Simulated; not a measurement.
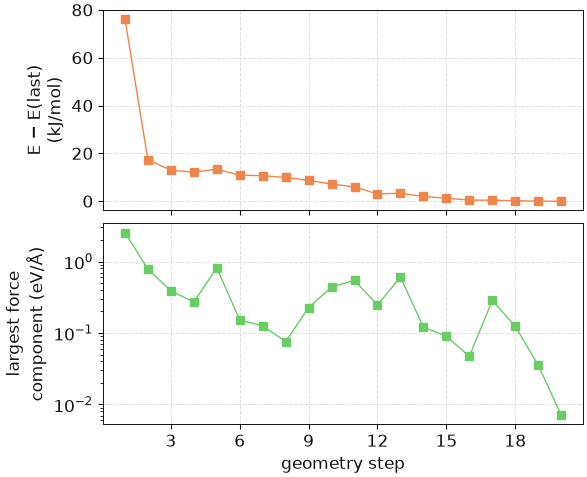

History of a geometry optimisation.

System: an isomer of formula AlCl4F3Hf.
Method: RKS PBE-D4/def2-SVP.

How did it end, and what did it gain?

The optimisation met its thresholds at geometry 20, counting the start as the first. The energy fell by about 76 kJ/mol from the first step to the last, with a rise at step 5. The largest force on an atom goes from about 2.5 eV/Å at the start to 7 × 10⁻³ eV/Å at the end.

Run time: the run behind this (9 atoms in its input) took 46 s of wall time on one NVIDIA H100 GPU, with 4 threads (processor not recorded). The GPU was shared, so the time is rough. The program was a development build.
